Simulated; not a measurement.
C: geometry relaxation

C (Fd-3m, 2 atoms in the cell), set up with DFT, lda+u, plane waves, PAW.

The structure was built on a prototype by a generator; it need not be a known phase.

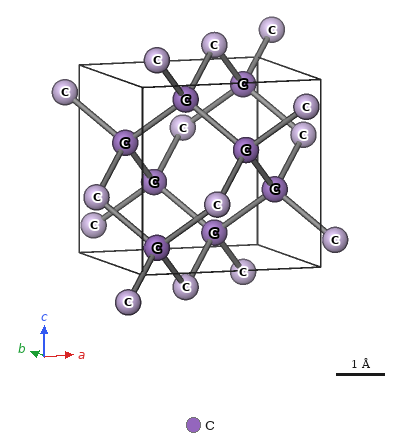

*The structure as given in the input (ball-and-stick view of the cell 4 times as large as that of the calculation, set on its symmetry axes, seen slightly off an axis; neighbours outside the cell are drawn fainter).*

Near neighbours in the crystal (not all of them lie inside the picture): C has 4 C at 1.74 Å.

### The input
```yaml
crystal:
  lattice:
    - [0.0, 2.0103628793, 2.0103628793]
    - [2.0103628793, 0.0, 2.0103628793]
    - [2.0103628793, 2.0103628793, 0.0]
  atoms:
    - { symbol: C, position: [-0.125, -0.125, -0.125] }
    - { symbol: C, position: [0.125, 0.125, 0.125] }
kpoints:
  mp_grid: { grid: [14, 14, 14] }
scf:
  occupations: { method: fermi_dirac, width: 0.02 }
  max_iter: 80
hamiltonian:
  xc: lda+u
  pseudopotentials: { kind: paw }
output:
  forces: true
  stress: true
relax:
  f_tol: 0.005
  max_steps: 40
  cell: {}
```

Hardware: 2 threads of Intel Xeon (Granite Rapids), 64 GiB of memory available, shared host.

Command:
```bash
dft run input.yaml --threads 2 --pin off --max-ram 4096MiB --backend cpu --events-out ev --progress --plain --runs-dir out
```

### What the program printed
```
Error: YAML parse error: error: line 15 column 7: hamiltonian.xc: unknown variant `lda+u`, expected one of `lda`, `lda-pw`, `pw92`, `pbe`, `pbesol`, `rpbe`, `revpbe`, `blyp`, `pbe0`, `revpbe0`, `b3lyp`, `b3lyp5`, `hse06`, `wpbeh`, `hiss`, `lc_wpbe`, `cam_b3lyp`, `hf`, `r2scan`, `r2scanh`, `r2scan0`, `r2scan50`
  --> <input>:15:7
   |
13 |   max_iter: 80
14 | hamiltonian:
15 |   xc: lda+u
   |       ^ hamiltonian.xc: unknown variant `lda+u`, expected one of `lda`, `lda-pw`, `pw92`, `pbe`, `pbesol`, `rpbe`, `revpbe`, `blyp`, `pbe0`, `revpbe0`, `b3lyp`, `b3lyp5`, `hse06`, `wpbeh`, `hiss`, `lc_wpbe`, `cam_b3lyp`, `hf`, `r2scan`, `r2scanh`, `r2scan0`, `r2scan50`
16 |   pseudopotentials: { kind: paw }
17 | output:
   |
```

### What the run reported

```json
{"quantity": "outcome", "value": "refused by the program"}
{"quantity": "space group (tolerance 0.01 Å)", "value": "Fd-3m (227)"}
```

### What went wrong

A setting was made wrong on purpose: an unknown functional (`hamiltonian.xc`). The program refused the input: “YAML parse error: error: line 15 column 7: hamiltonian.xc: unknown variant `lda+u`, expected one of `lda`, `lda-pw`, `pw92`, `pbe`, `pbesol`, `rpbe`, `revpbe`, `blyp`, `pbe0`, `revpbe0`, `b3lyp`, `b3lyp5`, `hse06`, `wpbeh`, `hiss`, `lc_wpbe`, `cam_b3lyp`, `hf`, `r2scan`, `r2scanh`, `r2scan0`, `r2scan50` --> …”

Cost: the run behind this (2 atoms in its input) lasted 0.02 s of wall time on 2 threads of Intel Xeon 6975P-C (Granite Rapids). The machine was shared, so the time is rough. The program was a development build.
